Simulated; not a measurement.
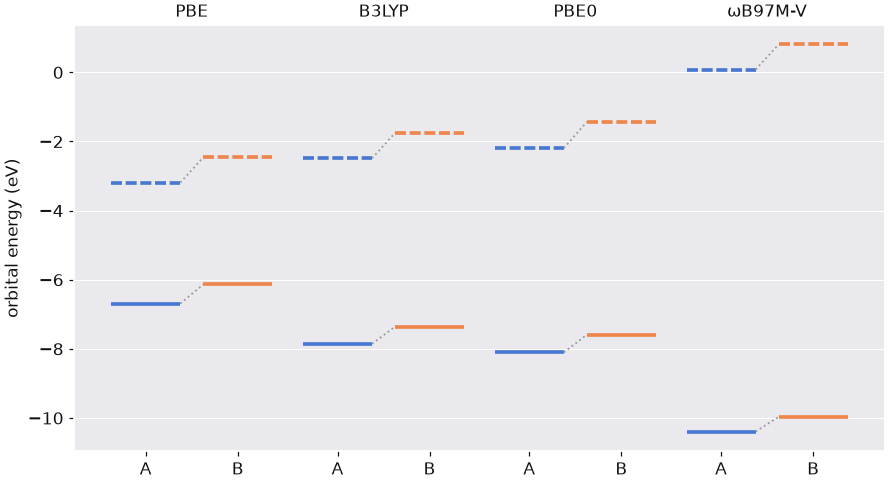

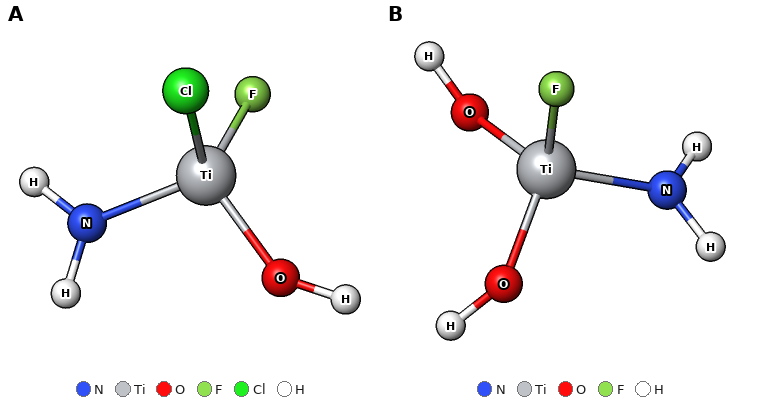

One change: A, TiNH₃OClF (SMILES [NH2][Ti@@]([OH])([F])[Cl]), becomes B, TiNH₄O₂F (SMILES [NH2][Ti]([OH])([OH])[F]). Cl on Ti is replaced by OH. HOMO (solid) and LUMO (dashed) computed in def2-TZVPP at PBE0-D4/def2-TZVP geometries, both minima by their frequencies, gas phase. Empty levels above zero depend strongly on the basis.

Question: What does the change do to HOMO and LUMO?

Answer: PBE: the HOMO rises by 0.55 eV, the LUMO rises by 0.73 eV, and the separation goes from 3.50 to 3.68 eV. B3LYP: the HOMO rises by 0.50 eV, the LUMO rises by 0.73 eV, and the separation goes from 5.37 to 5.60 eV. PBE0: the HOMO rises by 0.51 eV, the LUMO rises by 0.76 eV, and the separation goes from 5.91 to 6.16 eV. ωB97M-V: the HOMO rises by 0.43 eV, the LUMO rises by 0.73 eV, and the separation goes from 10.47 to 10.77 eV.

Question: Do the functionals agree on the effect?

Answer: They agree on the direction for both levels; the HOMO shift lies between 0.43 and 0.55 eV and the LUMO shift between 0.73 and 0.76 eV, while the separations themselves differ by up to 7.1 eV between functionals.
